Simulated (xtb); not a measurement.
# C2H8SSeSi (SMILES C[Se]CS[SiH3]) at GFN0-xTB

Aim: the energy change on altering one bond length of C2H8SSeSi at GFN0-xTB, from 2 runs. 

The results are computed with xtb 6.7.1.

16 further runs of the same task are left out: 1 that didn't finish, 15 set aside as unsound or not needed.

### 1 The structure to begin with

C2H8SSeSi: 13 atoms, total charge 0, spin state singlet. SMILES: `C[Se]CS[SiH3]`. Geometry: a GFN2-xTB relaxation, a rough one for these elements and not checked as a minimum. This is one conformer, not always the lowest.

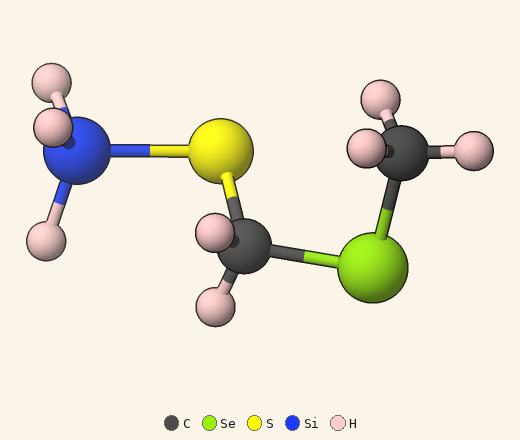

The structure, seen from a chosen angle (carbon dark grey, selenium green, sulfur yellow, silicon blue, hydrogen pink).

### 2 Energy and forces at GFN0-xTB

Input file mol.coord:

```
$coord
     -2.506986265974      2.441412769449      3.571657964588  c
     -1.524612140087      4.173384557191      0.472110277715  se
      0.600554962406      1.477028836269     -0.885128819513  c
     -1.176524587931     -1.413212785040     -1.527163270355  s
      1.869128109867     -3.760706166095     -2.785267335086  si
     -3.835123580883      3.649968215192      4.566315310284  h
     -0.838717145893      2.115075964987      4.728586092606  h
     -3.402168428470      0.666109561669      3.055800527087  h
      2.083423052400      1.065937815118      0.484563572877  h
      1.411209675348      2.177210159965     -2.642177272929  h
      3.178405958053     -2.403429274344     -4.794858787797  h
      0.587742619281     -6.036975769513     -3.608432034973  h
      3.553648874620     -4.151803884848     -0.636006224504  h
$end
```

Started as:

```console
$ xtb --grad --gfn 0 --json -P 1 -- mol.coord > mol.out 2> xtb.err
```

Log:

```text
* xtb version 6.7.1
[...]
          :  # basis functions                  54          :
[...]
          :  # electrons                        32          :
[...]
 Zeroth order Hamiltonian       ...        0 min,  0.001 sec ( 10.036%)
[...]
         ::                     SUMMARY                     ::
         :::::::::::::::::::::::::::::::::::::::::::::::::::::
         :: total energy             -17.065307268912 Eh    ::
         :: gradient norm              0.030123119991 Eh/a0 ::
         :: HOMO-LUMO gap              3.778262375068 eV    ::
         ::.................................................::
         :: H0 energy                -17.173411655547 Eh    ::
         :: repulsion energy           0.158269776799 Eh    ::
         :: electrostat energy        -0.046058039331 Eh    ::
         :: -> Gsolv                   0.000000000000 Eh    ::
         ::    -> Gsasa                0.000000000000 Eh    ::
         ::    -> Gshift               0.000000000000 Eh    ::
         :: dispersion energy         -0.004107350834 Eh    ::
         :: short-range corr.          0.000000000000 Eh    ::
         :: add. restraining           0.000000000000 Eh    ::
         :: total charge              -0.000000000000 e     ::
         :::::::::::::::::::::::::::::::::::::::::::::::::::::
[...]
        16        2.0000           -0.3978727             -10.8267 (HOMO)
        17                         -0.2590241              -7.0484 (LUMO)
[...]
     #   Z          covCN         q      C6AA      α(0)
     1   6 c        3.743    -0.257    28.815     7.749
     2  34 se       2.050    -0.190   233.995    26.726
     3   6 c        3.787    -0.086    24.791     7.178
     4  16 s        1.957    -0.126   143.719    20.213
     5  14 si       3.638     0.464   138.986    21.822
     6   1 h        0.925     0.119     1.624     1.993
     7   1 h        0.925     0.111     1.687     2.031
     8   1 h        0.925     0.122     1.597     1.976
     9   1 h        0.925     0.071     2.079     2.255
    10   1 h        0.925     0.080     1.981     2.201
    11   1 h        0.920    -0.102     5.645     3.716
    12   1 h        0.922    -0.101     5.602     3.701
    13   1 h        0.919    -0.104     5.696     3.733
[...]
     #   Z sym  total        # sym  WBO       # sym  WBO       # sym  WBO
 ---------------------------------------------------------------------------
     1   6 c    3.972 --     2 se   1.017     7 h    0.978     6 h    0.976
                             8 h    0.975
     2  34 se   2.110 --     1 c    1.017     3 c    0.993
     3   6 c    3.956 --     2 se   0.993     9 h    0.966    10 h    0.965
                             4 s    0.963
     4  16 s    2.121 --     5 si   1.059     3 c    0.963
     5  14 si   3.811 --     4 s    1.059    11 h    0.891    13 h    0.890
                            12 h    0.888
     6   1 h    0.981 --     1 c    0.976
     7   1 h    0.982 --     1 c    0.978
     8   1 h    0.985 --     1 c    0.975
     9   1 h    0.983 --     3 c    0.966
    10   1 h    0.983 --     3 c    0.965
[...]
          | TOTAL ENERGY              -17.065307268912 Eh   |
          | GRADIENT NORM               0.030123119991 Eh/α |
          | HOMO-LUMO GAP               3.778262375068 eV   |
           -------------------------------------------------
[...]
```

Standard error:

```text
normal termination of xtb
```

Run time: 0.047 s. Hardware: 1 thread of Intel Xeon Platinum 8488C (Sapphire Rapids), shared host.

### 3 The distorted shape at the same level

Input file coord:

```
$coord
     -2.240406381025      2.874978303400      3.667969746255  c
     -1.258032255138      4.606950091142      0.568422059383  se
      0.867134847355      1.910594370220     -0.788817037846  c
     -1.176524587931     -1.413212785040     -1.527163270355  s
      1.869128109867     -3.760706166095     -2.785267335086  si
     -3.568543695934      4.083533749143      4.662627091952  h
     -0.572137260944      2.548641498939      4.824897874274  h
     -3.135588543521      1.099675095621      3.152112308755  h
      2.350002937349      1.499503349069      0.580875354544  h
      1.677789560297      2.610775693916     -2.545865491262  h
      3.178405958053     -2.403429274344     -4.794858787797  h
      0.587742619281     -6.036975769513     -3.608432034973  h
      3.553648874620     -4.151803884848     -0.636006224504  h
$end
```

Started as:

```console
$ xtb coord --grad --json --chrg 0 --gfn 0 > out.txt 2> xtb.err
```

Log, shortened:

```text
* xtb version 6.7.1
[...]
          :  # basis functions                  54          :
[...]
          :  # electrons                        32          :
[...]
 Zeroth order Hamiltonian       ...        0 min,  0.000 sec (  9.985%)
[...]
         ::                     SUMMARY                     ::
         :::::::::::::::::::::::::::::::::::::::::::::::::::::
         :: total energy             -17.053987197118 Eh    ::
         :: gradient norm              0.051988923048 Eh/a0 ::
         :: HOMO-LUMO gap              2.898321996486 eV    ::
         ::.................................................::
         :: H0 energy                -17.154917391119 Eh    ::
         :: repulsion energy           0.152798286601 Eh    ::
         :: electrostat energy        -0.047838052933 Eh    ::
         :: -> Gsolv                   0.000000000000 Eh    ::
         ::    -> Gsasa                0.000000000000 Eh    ::
         ::    -> Gshift               0.000000000000 Eh    ::
         :: dispersion energy         -0.004030039667 Eh    ::
         :: short-range corr.          0.000000000000 Eh    ::
         :: add. restraining           0.000000000000 Eh    ::
         :: total charge               0.000000000000 e     ::
         :::::::::::::::::::::::::::::::::::::::::::::::::::::
[...]
        16        2.0000           -0.3990659             -10.8591 (HOMO)
        17                         -0.2925545              -7.9608 (LUMO)
[...]
          | TOTAL ENERGY              -17.053987197118 Eh   |
          | GRADIENT NORM               0.051988923048 Eh/α |
          | HOMO-LUMO GAP               2.898321996486 eV   |
           -------------------------------------------------
[...]
```

Standard error:

```text
normal termination of xtb
```

Run time: 0.043 s. Hardware: 1 thread of Intel Xeon Platinum 8488C (Sapphire Rapids), shared host.

### 4 What came out

Level: GFN0-xTB.

| quantity | value |
| --- | --- |
| first shape: total energy | -17.06531 Eh |
| first shape: dipole moment | 2.94 D |
| first shape: HOMO energy | -10.83 eV |
| first shape: LUMO energy | -7.05 eV |
| first shape: HOMO–LUMO gap | 3.78 eV |
| first shape: dispersion energy | -10.78 kJ/mol |
| first shape: largest force on an atom | 1.071 eV/Å |
| first shape: mean polarisability (D4 model) | 105.3 bohr³ |
| distorted shape: total energy | -17.05399 Eh |
| distorted shape: dipole moment | 2.67 D |
| distorted shape: HOMO energy | -10.86 eV |
| distorted shape: LUMO energy | -7.96 eV |
| distorted shape: HOMO–LUMO gap | 2.90 eV |
| distorted shape: dispersion energy | -10.58 kJ/mol |
| distorted shape: largest force on an atom | 1.921 eV/Å |
| distorted shape: mean polarisability (D4 model) | 105.3 bohr³ |
| energy change with the C3–S4 bond stretched from 1.827 to 2.101 Å | 0.308 eV |

With the C3–S4 bond stretched from 1.827 to 2.101 Å the energy rises by 0.31 eV (29.7 kJ/mol). The first shape isn't relaxed at this level, so the change isn't measured from a minimum. The largest force (first shape) is 1.07 eV/Å: the shape isn't a stationary point for this species at this level.
